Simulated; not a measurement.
# 5-layer 1T-SnSe2 (AA) in a perpendicular field

Aim: how the 5-layer 1T-SnSe2 (AA) screens a field along its normal, and what the field does to its bands. A positive field points along +c.

Main program and level: unnamed code; plane-wave DFT, PBE-D3(BJ), built-in PAW.

### Step 1. Starting point

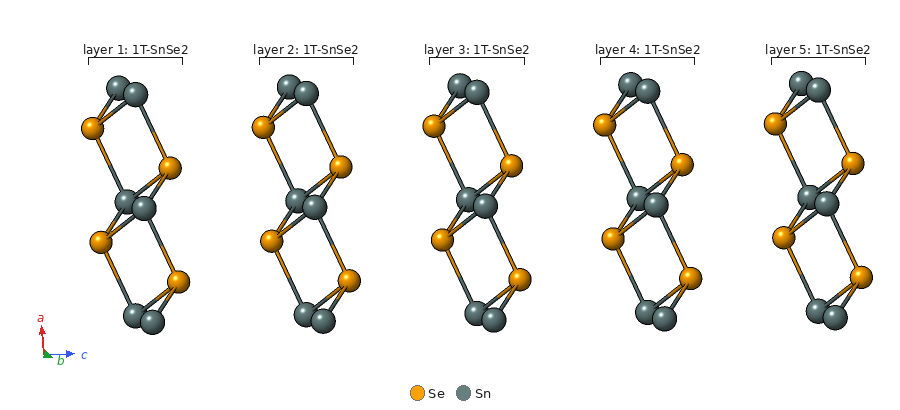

Start, viewed from the side, with the c axis across the page; selenium orange, tin teal. 2×1×1 cells are drawn. Some periodic images of atoms are drawn too.

The cell holds 15 atoms: 10 Se and 5 Sn. Cell: a = 3.870 Å, b = 3.870 Å, c = 76.952 Å, α = 90.0°, β = 90.0°, γ = 120.0°. Regions: layer 1: 1T-SnSe2, 3 atoms (2 Se and 1 Sn); layer 2: 1T-SnSe2, 3 atoms (2 Se and 1 Sn); layer 3: 1T-SnSe2, 3 atoms (2 Se and 1 Sn); layer 4: 1T-SnSe2, 3 atoms (2 Se and 1 Sn); layer 5: 1T-SnSe2, 3 atoms (2 Se and 1 Sn). Vacuum lies along c.

### Step 2. Relaxation

The starting cell is a guess, so the in-plane lattice and the atoms are relaxed first, with the slab cut off from its images along the normal.

input.yaml reads:

```yaml
crystal:
  lattice:
    - [3.87, 0.0, 0.0]
    - [-1.935, 3.3515183126, 0.0]
    - [0.0, 0.0, 76.9524452147]
  atoms:
    - { symbol: Se, position: [0.6666666667, 0.3333333333, 0.3508660436] }
    - { symbol: Sn, position: [0.0, 0.0, 0.364578987] }
    - { symbol: Se, position: [0.3333333333, 0.6666666667, 0.3782919303] }
    - { symbol: Se, position: [0.6666666667, 0.3333333333, 0.4185765501] }
    - { symbol: Sn, position: [0.0, 0.0, 0.4322894935] }
    - { symbol: Se, position: [0.3333333333, 0.6666666667, 0.4460024368] }
    - { symbol: Se, position: [0.6666666667, 0.3333333333, 0.4862870567] }
    - { symbol: Sn, position: [0.0, 0.0, 0.5] }
    - { symbol: Se, position: [0.3333333333, 0.6666666667, 0.5137129433] }
    - { symbol: Se, position: [0.6666666667, 0.3333333333, 0.5539975632] }
    - { symbol: Sn, position: [0.0, 0.0, 0.5677105065] }
    - { symbol: Se, position: [0.3333333333, 0.6666666667, 0.5814234499] }
    - { symbol: Se, position: [0.6666666667, 0.3333333333, 0.6217080697] }
    - { symbol: Sn, position: [0.0, 0.0, 0.635421013] }
    - { symbol: Se, position: [0.3333333333, 0.6666666667, 0.6491339564] }
  periodic: [true, true, false]
kpoints:
  mp_grid: { grid: [12, 12, 1] }
hamiltonian:
  xc: pbe
  dispersion: d3bj
scf:
  occupations: { method: fermi_dirac, width: 0.05 }
  convergence: { dr2_threshold: 1.0e-09 }
relax:
  f_tol: 0.004
  max_steps: 90
  cell: {}
output:
  write_potential: true
  write_density: true
  volumetric_format: npy
```

Command:

```console
> dft run input.yaml --threads 4 --pin off --max-ram 16384MiB --backend cpu --events-out ev --progress --plain --runs-dir out
```

Numbers of over 12 decimals in the logs are rounded to 6 here.

Log:

```text
Warning: relax.cell: scf.convergence.dr2_threshold = 1e-9 eV is looser than the 1.38138891163e-10 eV advised for a relaxation that steers and ends on the stress (1e-10 eV for each atom of the cell: 15, times the square of relax.cell.stress_2d_tol = 0.05 N/m over 33.0 Å (the atoms' height at the walk's start and 5 Å past either face), 1.517e-2 GPa, over a crystal's default 0.05). What an SCF threshold leaves in a stress goes as its square root, and in the free energy as the threshold itself, and one threshold admits the most on a small cell: [figures from the program's tests cut] Set scf.convergence.dr2_threshold to 1.38138891163e-10 eV or tighter. [rest of the remark cut]
Engine: dft, aarch64-unknown-linux-gnu
Pseudopotentials: kind: paw
Pseudopotential: Se, paw, valence charge 16, recommended cutoff 420 eV (normal), Se.paw
Pseudopotential: Sn, paw, valence charge 14, recommended cutoff 420 eV (normal), Sn.paw
Functional definition: PBE
  parameter kappa = 0.804
  parameter beta = 0.066725
  exchange = pbe_x(kappa = kappa, mu = beta*pi^2/3)
  correlation = pbe_c(beta = beta)
Crystal: 15 atoms, lattice volume = 998.102 Å³
Basis set: ecut = 420 eV, 19685 PW (Γ), exchange–correlation on 54×54×1080 points (8 copies of the dense FFT grid, shifted against one another)
Bands: 138, of which v1, the nominal top of the filled ones, is band 115 counted from 1 (114 counted from 0)
Symmetry: 12 space group operations
Space group: P-3m1 (ITA 164), of the structure as read, at distance tolerance 1.0e-4 Å
k-points: 19 of 144
Non-local potential: Se, projectors of the file, l = 0: 2, l = 1: 2, l = 2: 3, l = 3: 1
Non-local potential: Sn, projectors of the file, l = 0: 2, l = 1: 2, l = 2: 2, l = 3: 2
PAW form: soft (Blöchl's): semilocal exchange-correlation on the pseudo side does not see the compensation charge
PAW one-centre angular grid: Se, 590 points (default); XC on 64 Gauss nodes
PAW one-centre angular grid: Sn, 590 points (default); XC on 64 Gauss nodes
Initial density: superposition of atomic densities (neutral atoms: chi_scale 0, normalization atom), corrected by the library's trained network
Initial wavefunctions: pseudopotential atomic-orbital guess
Functional: x = pbe(κ = 0.804, μ = 0.219515), c = pbe(β = 0.066725)
SCF iter   1: F=—  HF=-84808.015213 eV  |F-HF|=—  |Δ(HF+E_count)|=         —  Δρ=2.37e-3  dr2=1.04e-1  ethr=1.77e-3  ⟨swp⟩=11.9  Hψ=14599  notcnv=0  defer=126
preconditioner: auto → LDOS  [insulator: Δε(μ)=0.171 eV  Ē_g=16.936 eV  σ=0.050 eV  W_gap=0.68  n_scr=202 (ndim 8)  ℏωp=13.4 eV  f_vac=0.660  D(μ)=0.37/eV (n_scr^D=6)  ε∞_Penn≈1.6  β→1.0]
SCF iter   2: F=—  HF=-84808.087945 eV  |F-HF|=—  |Δ(HF+E_count)|=   7.27e-2  Δρ=2.72e-3  dr2=5.80e-1  ethr=4.50e-5  ⟨swp⟩=4.1  Hψ=6925  notcnv=0  defer=287
SCF iter   3: F=—  HF=-84808.022534 eV  |F-HF|=—  |Δ(HF+E_count)|=   6.54e-2  Δρ=1.53e-3  dr2=2.40e-1  ethr=4.50e-5  ⟨swp⟩=4.1  Hψ=5268  notcnv=0  defer=287
SCF iter   4: F=—  HF=-84807.987448 eV  |F-HF|=—  |Δ(HF+E_count)|=   3.51e-2  Δρ=3.68e-4  dr2=1.03e-2  ethr=4.50e-5  ⟨swp⟩=2.6  Hψ=3437  notcnv=0  defer=287
SCF iter   5: F=—  HF=-84807.986840 eV  |F-HF|=—  |Δ(HF+E_count)|=   6.08e-4  Δρ=1.18e-4  dr2=3.32e-4  ethr=4.47e-6  ⟨swp⟩=3.2  Hψ=4484  notcnv=0  defer=287
SCF iter   6: F=—  HF=-84807.986762 eV  |F-HF|=—  |Δ(HF+E_count)|=   7.77e-5  Δρ=4.64e-5  dr2=2.90e-5  ethr=1.44e-7  ⟨swp⟩=3.5  Hψ=5055  notcnv=0  defer=287
SCF iter   7: F=—  HF=-84807.986774 eV  |F-HF|=—  |Δ(HF+E_count)|=   1.19e-5  Δρ=2.56e-5  dr2=5.46e-5  ethr=1.26e-8  ⟨swp⟩=3.5  Hψ=5578  notcnv=0  defer=287
SCF iter   8: F=—  HF=-84807.986767 eV  |F-HF|=—  |Δ(HF+E_count)|=   7.40e-6  Δρ=5.98e-6  dr2=5.68e-7  ethr=1.26e-8  ⟨swp⟩=2.9  Hψ=3908  notcnv=0  defer=287
SCF iter   9: F=—  HF=-84807.986994 eV  |F-HF|=—  |Δ(HF+E_count)|=   2.27e-4  Δρ=1.95e-6  dr2=3.68e-8  ethr=2.47e-10  ⟨swp⟩=3.6  Hψ=5792  notcnv=0  defer=287
SCF iter  10: F=—  HF=-84807.986994 eV  |F-HF|=—  |Δ(HF+E_count)|=   1.64e-8  Δρ=6.83e-7  dr2=7.94e-9  ethr=1.60e-11  ⟨swp⟩=3.6  Hψ=5759  notcnv=0  defer=287
SCF iter  11: F=-84807.986994 eV  HF=-84807.986994 eV  |F-HF|=2.55e-9  |Δ(HF+E_count)|=   1.15e-9  Δρ=1.24e-7  dr2=3.68e-10  ethr=1.00e-12  ⟨swp⟩=10.2  Hψ=20754  notcnv=0
SCF 1 converged in 11 iterations: F = -84807.986994 eV  dr2 = 3.68e-10
  greatest PAW one-centre occupation: 1.000 electrons in one spin orbital (limit 2), on the Se atom at site 11 (counted from 0), in its partial waves of l = 2
relax step   1: F+E_penalty+E_count = -84807.98699371 eV  Δ(F+E_penalty+E_count) = +0.000e0 eV  max|allowed force component| = 5.179e0 eV/Å  Δτ_max = 0.0000 Å  P = +89.697 N/m  Ω = 998.102 Å³  fix = [c, alpha, beta]  reactions: c +0.000 N/m  (11 SCF iters, accepted)
Crystal: 15 atoms, lattice volume = 1046.378 Å³
Basis set: ecut = 420 eV, 20669 PW (Γ), exchange–correlation on 54×54×1080 points (8 copies of the dense FFT grid, shifted against one another)
Initial density: handed on by an earlier stage of this run
Initial wavefunctions: those handed on with the density
iter 1 solved again at ethr=1.89e-4 eV; its pass at ethr=3.10e-3 eV (dr2=4.35e-1 eV) is discarded
SCF iter   1: F=—  HF=-84817.683670 eV  |F-HF|=—  |Δ(HF+E_count)|=         —  Δρ=6.06e-3  dr2=4.30e-1  ethr=1.89e-4  ⟨swp⟩=7.1  Hψ=15425  notcnv=0  defer=8
preconditioner: auto → LDOS  [insulator: Δε(μ)=0.222 eV  Ē_g=16.328 eV  σ=0.050 eV  W_gap=0.78  n_scr=212 (ndim 8)  ℏωp=13.1 eV  f_vac=0.656  D(μ)=0.60/eV (n_scr^D=6)  ε∞_Penn≈1.6  β→1.0]
SCF iter   2: F=—  HF=-84817.750274 eV  |F-HF|=—  |Δ(HF+E_count)|=   6.66e-2  Δρ=3.49e-3  dr2=5.92e-1  ethr=1.87e-4  ⟨swp⟩=6.4  Hψ=7952  notcnv=0  defer=130
SCF iter   3: F=—  HF=-84817.588261 eV  |F-HF|=—  |Δ(HF+E_count)|=   1.62e-1  Δρ=1.24e-3  dr2=9.52e-2  ethr=1.87e-4  ⟨swp⟩=5.0  Hψ=5763  notcnv=0  defer=238
SCF iter   4: F=—  HF=-84817.578329 eV  |F-HF|=—  |Δ(HF+E_count)|=   9.93e-3  Δρ=6.74e-4  dr2=3.80e-2  ethr=4.14e-5  ⟨swp⟩=3.1  Hψ=3859  notcnv=0  defer=251
SCF iter   5: F=—  HF=-84817.573614 eV  |F-HF|=—  |Δ(HF+E_count)|=   4.71e-3  Δρ=2.13e-4  dr2=1.58e-3  ethr=1.65e-5  ⟨swp⟩=2.7  Hψ=3216  notcnv=0  defer=251
SCF iter   6: F=—  HF=-84817.573312 eV  |F-HF|=—  |Δ(HF+E_count)|=   3.03e-4  Δρ=9.12e-5  dr2=3.62e-4  ethr=6.87e-7  ⟨swp⟩=3.1  Hψ=4034  notcnv=0  defer=251
SCF iter   7: F=—  HF=-84817.573312 eV  |F-HF|=—  |Δ(HF+E_count)|=   3.12e-8  Δρ=3.40e-5  dr2=3.47e-5  ethr=1.57e-7  ⟨swp⟩=3.6  Hψ=4573  notcnv=0  defer=251
SCF iter   8: F=—  HF=-84817.573358 eV  |F-HF|=—  |Δ(HF+E_count)|=   4.68e-5  Δρ=1.16e-5  dr2=8.73e-7  ethr=1.51e-8  ⟨swp⟩=3.1  Hψ=3970  notcnv=0  defer=251
[...]
relax step  17: F+E_penalty+E_count = -84821.81506059 eV  Δ(F+E_penalty+E_count) = +1.730e-5 eV  max|allowed force component| = 3.206e-4 eV/Å  Δτ_max = 0.0074 Å  P = -0.006 N/m  Ω = 981.846 Å³  energy of the carried Pulay correction = +2.524e-3 eV  fix = [c, alpha, beta]  reactions: c -0.000 N/m  (8 SCF iters, accepted)
relax step  18: F+E_penalty+E_count = -84821.81373840 eV  Δ(F+E_penalty+E_count) = +1.322e-3 eV  max|allowed force component| = 4.904e-4 eV/Å  Δτ_max = 0.0000 Å  P = -0.098 N/m  Ω = 981.846 Å³  fix = [c, alpha, beta]  reactions: c -0.000 N/m  stress off target by 9.75e-2 N/m on what of the cell is left free  SCF on the basis re-selected at this cell (its energy is not comparable with the rows above)  (5 SCF iters)
relax step  19: F+E_penalty+E_count = -84821.81378844 eV  Δ(F+E_penalty+E_count) = -5.004e-5 eV  max|allowed force component| = 1.008e-2 eV/Å  Δτ_max = 0.0065 Å  P = +0.064 N/m  Ω = 980.639 Å³  energy of the carried Pulay correction = +1.020e-4 eV  fix = [c, alpha, beta]  (8 SCF iters, rejected (line search))
relax step  20: F+E_penalty+E_count = -84821.81380319 eV  Δ(F+E_penalty+E_count) = -6.479e-5 eV  max|allowed force component| = 2.254e-4 eV/Å  Δτ_max = 0.0018 Å  P = -0.003 N/m  Ω = 981.340 Å³  energy of the carried Pulay correction = +4.281e-5 eV  fix = [c, alpha, beta]  reactions: c -0.000 N/m  (8 SCF iters, accepted)
iter 1 solved again at ethr=3.75e-7 eV; its pass at ethr=3.10e-3 eV (dr2=8.63e-4 eV) is discarded
SCF iter   1: F=—  HF=-84821.813577 eV  |F-HF|=—  |Δ(HF+E_count)|=         —  Δρ=1.40e-6  dr2=1.40e-8  ethr=3.75e-7  ⟨swp⟩=8.0  Hψ=23660  notcnv=0  defer=4
eigensolver tolerance schedule: the retry pair's looser diagonalisation over-reported the residual by 61780.49 of it (diagonalisation noise at an unbounded share of the residual, at the tolerance the schedule requests for it); recorded, not acted on — ethr = c·dr2/N_el stays at c = 1.0e-1
SCF iter   2: F=—  HF=-84821.813759 eV  |F-HF|=—  |Δ(HF+E_count)|=   1.82e-4  Δρ=2.15e-6  dr2=6.03e-8  ethr=6.07e-12  ⟨swp⟩=7.0  Hψ=11276  notcnv=0  defer=1
SCF iter   3: F=—  HF=-84821.813759 eV  |F-HF|=—  |Δ(HF+E_count)|=   2.97e-8  Δρ=8.48e-7  dr2=4.88e-9  ethr=6.07e-12  ⟨swp⟩=2.6  Hψ=4991  notcnv=0  defer=1
SCF iter   4: F=—  HF=-84821.813759 eV  |F-HF|=—  |Δ(HF+E_count)|=   2.12e-9  Δρ=6.28e-7  dr2=3.19e-9  ethr=2.12e-12  ⟨swp⟩=3.8  Hψ=5272  notcnv=0  defer=1
SCF iter   5: F=-84821.813759 eV  HF=-84821.813759 eV  |F-HF|=8.88e-10  |Δ(HF+E_count)|=  4.37e-10  Δρ=3.65e-7  dr2=9.64e-10  ethr=1.00e-12  ⟨swp⟩=16.6  Hψ=20916  notcnv=0
SCF 21 converged in 5 iterations: F = -84821.813759 eV  dr2 = 9.64e-10
relax step  21: F+E_penalty+E_count = -84821.81375929 eV  Δ(F+E_penalty+E_count) = +4.390e-5 eV  max|allowed force component| = 2.357e-4 eV/Å  Δτ_max = 0.0000 Å  P = -0.002 N/m  Ω = 981.340 Å³  fix = [c, alpha, beta]  reactions: c -0.000 N/m  stress off target by 2.45e-3 N/m on what of the cell is left free  SCF on the basis re-selected at this cell (its energy is not comparable with the rows above)  (5 SCF iters)
basis re-selected at this cell: Δ(F+E_penalty+E_count) = +4.390e-5 eV, ΔP = +0.000 N/m vs the last step (what re-selecting the basis moved, of the pressure what is left beyond the Pulay correction that the steps carried, after the strain that the cell walked since its last selection, with what the two solves' SCF thresholds leave and, on support functions, any second-order correction that the steps lacked; it is no m [...]
WARN: The output density's exchange-correlation potential varies sharply where the density is thin. Do not read a vacuum level from v_tot or v_xc, or from such a field of the output density. On a cell that repeats whose density bears no net charge and no dipole along the vacuum's axis use v_es (v_loc + v_h of the components); under efield.dipole_correction with no amplitude use v_es + v_field, which holds any externa [...]
SCF converged after 5 iterations
Free energy (F): -84821.813759 eV
Harris-Foulkes:  -84821.813759 eV  (|F-HF|=8.88e-10)
Internal energy: -84821.813112 eV  (E = F + TS)
E sigma→0 (E₀):  -84821.813436 eV
Entropy (-TS):   -0.000647 eV (-0.043 meV/atom)
Fermi energy:    -5.540374 eV
--- Per-component energies (eV) ---
  E_band       = -7508.203988
  E_kinetic    = 2121.400213
  E_local      = -3520750.679347  (includes V_loc(G=0)·N_el)
  E_nonlocal   = -6111.787285
  E_hartree    = 1759155.921830
  E_xc         = -2948.053383
  E_vxc        = -1455.077510  (∫ρ·V_xc dr)
  E_paw        = -39818.216030  (= ΣΔE_a)
  E_vpaw       = 376.100758  (= ΣTr[D̂ρ^β])
  E_aug_tail   = -0.006023  (compensation charges beyond the density's cutoff)
  E_ewald      = 1723534.719436
  E_disp       = -5.112521  (pairwise vdW)
  E_smearing   = -0.000647  (= −TS)
  E_closure    = -0.000000  (closes the sum)
  Σ components = -84821.813759   (vs F -84821.813759, Δ=0.00e0)
--- Forces (eV/Å), atoms counted from 1 ---
  atom   1  Se     0.00000000     0.00000000    -0.00023573
  atom   2  Sn    -0.00000000    -0.00000000    -0.00020470
  atom   3  Se     0.00000000    -0.00000000    -0.00000058
  atom   4  Se     0.00000000     0.00000000    -0.00013769
  atom   5  Sn     0.00000000    -0.00000000    -0.00007038
  atom   6  Se    -0.00000000    -0.00000000     0.00002769
  atom   7  Se    -0.00000000     0.00000000    -0.00008071
  atom   8  Sn    -0.00000000     0.00000000     0.00000000
  atom   9  Se     0.00000000    -0.00000000     0.00008071
  atom  10  Se    -0.00000000     0.00000000    -0.00002769
  atom  11  Sn    -0.00000000     0.00000000     0.00007038
  atom  12  Se     0.00000000    -0.00000000     0.00013769
  atom  13  Se     0.00000000     0.00000000     0.00000058
  atom  14  Sn     0.00000000     0.00000000     0.00020470
  atom  15  Se     0.00000000    -0.00000000     0.00023573
  max |Σ_I F_I| component: 9.25e-18 eV/Å
--- 2D stress c σ (N/m, compression-positive) ---
       -0.002447      -0.000000       0.000000
       -0.000000      -0.002447       0.000000
        0.000000       0.000000      -0.000000
  P = ½ c Tr σ = -0.0024 N/m
--- Band table (eV; the first three rows and the last of 19) ---
  k-point 0: bands = [... 111 lower, -6.0619, -6.0619, -6.0380, -6.0380, -4.8993, -4.5300, -4.1032, -3.7282, ... 19 higher]
  k-point 1: bands = [... 111 lower, -6.0550, -5.9902, -5.9595, -5.9086, -4.3067, -4.1033, -3.8483, -3.6377, ... 19 higher]
  k-point 2: bands = [... 111 lower, -6.0565, -5.9662, -5.9176, -5.8774, -4.0712, -3.9578, -3.8074, -3.6598, ... 19 higher]
  k-point 18: bands = [... 111 lower, -6.5139, -6.5139, -6.2517, -6.2517, -4.8922, -4.6359, -4.2765, -3.9097, ... 19 higher]
  the weakly bound empty levels are not read free of the cell's end (no_gap_told)
--- Relaxed structure (19 steps of the walk, 17 accepted, 2 SCFs on fresh bases) ---
  F+E_penalty+E_count = -84821.81375929 eV   max|allowed force component| = 2.357e-4 eV/Å   (the final SCF, on the basis selected at the relaxed cell)
  cell:  # Å, volume = 981.3395 Å³
    - [3.837365, 0, 0]
    - [-1.918683, 3.323256, 0]
    - [0, 0, 76.9524452147]
  atoms:
    - { symbol: Se, position: [0.666667, 0.333333, 0.323224] }
    - { symbol: Sn, position: [3.035535800694698e-17, 0, 0.343953] }
    - { symbol: Se, position: [0.333333, 0.666667, 0.364697] }
    - { symbol: Se, position: [0.666667, 0.333333, 0.401166] }
    - { symbol: Sn, position: [1.5308637429759962e-17, 0, 0.421888] }
    - { symbol: Se, position: [0.333333, 0.666667, 0.442607] }
    - { symbol: Se, position: [0.666667, 0.333333, 0.479279] }
    - { symbol: Sn, position: [0, 0, 0.500000] }
    - { symbol: Se, position: [0.333333, 0.666667, 0.520721] }
    - { symbol: Se, position: [0.666667, 0.333333, 0.557393] }
    - { symbol: Sn, position: [-1.530863742975989e-17, 0, 0.578112] }
    - { symbol: Se, position: [0.333333, 0.666667, 0.598834] }
    - { symbol: Se, position: [0.666667, 0.333333, 0.635303] }
    - { symbol: Sn, position: [-3.0355358006947045e-17, 0, 0.656047] }
    - { symbol: Se, position: [0.333333, 0.666667, 0.676776] }
```

The job ended after 21 min (4 threads of Arm Neoverse V1, shared host; peak memory 3.9 GiB).

The steps of the relaxation:

```csv
step,energy less that of the first step (eV),largest force component (eV/Å),volume (Å³)
1,0.0000,5.1786,998.10
2,-9.5866,2.6375,1046.38
3,-12.8576,1.0563,1032.22
4,-13.3148,0.1880,1023.78
5,-13.4469,0.1262,1022.26
6,-13.5494,0.0829,1018.42
7,-13.6369,0.0664,1011.81
8,-13.7092,0.0472,1002.59
9,-13.7637,0.0339,994.35
10,-13.8002,0.0576,991.02
11,-13.7884,0.2094,973.77
12,-13.8126,0.0172,987.68
13,-13.8215,0.0120,985.32
14,-13.8277,0.0054,982.14
15,-13.8280,0.0033,981.60
16,-13.8281,0.0020,981.66
17,-13.8281,0.0003,981.85
18*,-13.8267,0.0005,981.85
19,-13.8268,0.0101,980.64
20,-13.8268,0.0002,981.34
21*,-13.8268,0.0002,981.34
```

Relaxation steps marked * repeat the geometry before them on a plane-wave basis chosen anew for their cell, so energy and pressure can jump there. Relaxation steps 11, 19 were tried and not accepted.

Forces are held to the 12 operations that the run works with; a distortion that breaks them can't arise in this run.

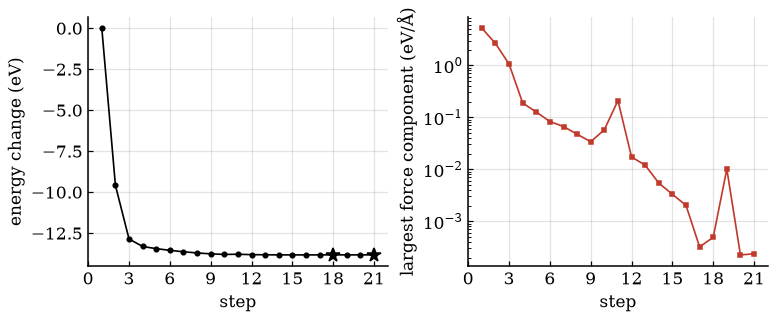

Energy and largest force along the relaxation. Stars mark steps on a basis chosen anew.

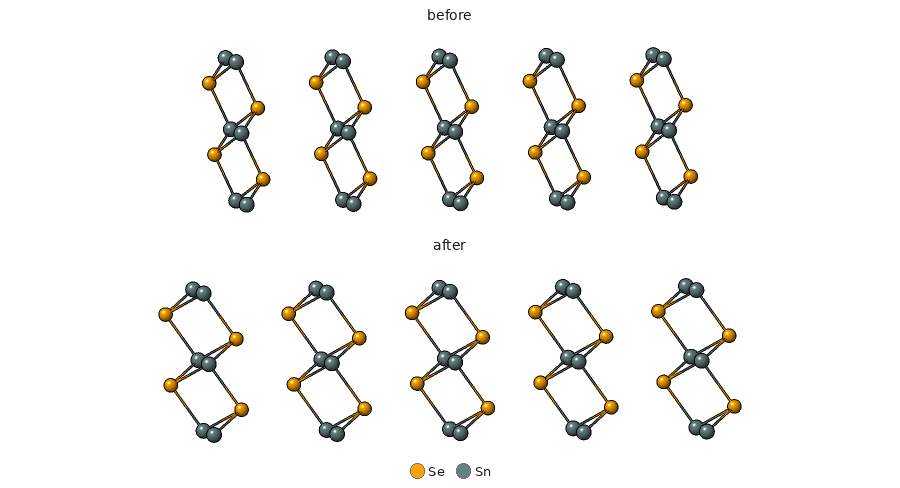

The structure before and after the relaxation, drawn at the same scale.

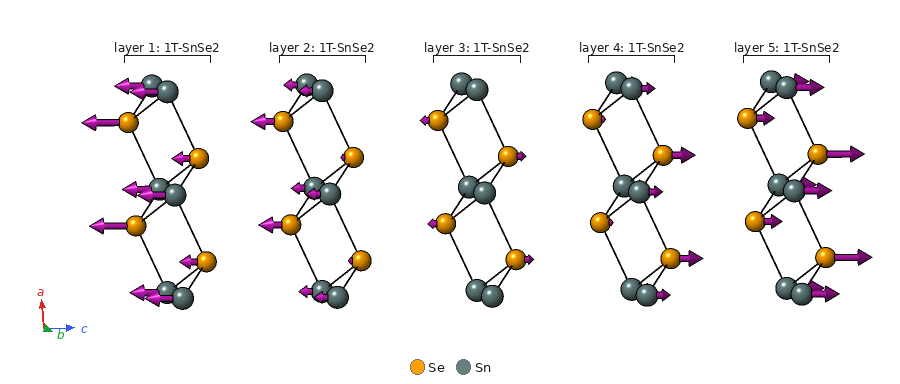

Displacements in the relaxation, scaled, measured against the changing cell; the longest in the cell stands for 2.13 Å. 2×1×1 cells are drawn. Some periodic images of atoms are drawn too.

```csv
cell as run,before,after,change
a (Å),3.870,3.837,-0.8 %
b (Å),3.870,3.837,-0.8 %
```

The atoms that moved most (Å, along periodic axes as changes of fractional coordinates times the final cell, across vacuum about the mean position):

```csv
atom,dx,dy,dz,length
Se15,0.000,0.000,2.127,2.127
Se1,0.000,0.000,-2.127,2.127
Sn14,0.000,0.000,1.587,1.587
Sn2,0.000,0.000,-1.587,1.587
Se12,0.000,0.000,1.340,1.340
Se4,0.000,0.000,-1.340,1.340
Se13,0.000,0.000,1.046,1.046
Se3,0.000,0.000,-1.046,1.046
```

This step gave:

| Item | Value |
| --- | --- |
| energy at zero smearing | -84821.8134 eV |

The lattice constant a goes from 3.870 to 3.837 Å.

[end of part 1 of 3]

[Logs are printed without paths, hosts, clocks, repeated set-up lines and the standing remarks that a program may print on its own settings, such as how far it seeks lower states.]

[Hosts, paths, dates, database ids (printed as entryN), source tags and the programs' standing remarks are cut or masked in the printed files.]

[Maps of the electrostatic potential energy from the program leave out the sawtooth potential of an applied field or a dipole correction, so their vacuum need not be flat; planar profiles and work functions include it.]
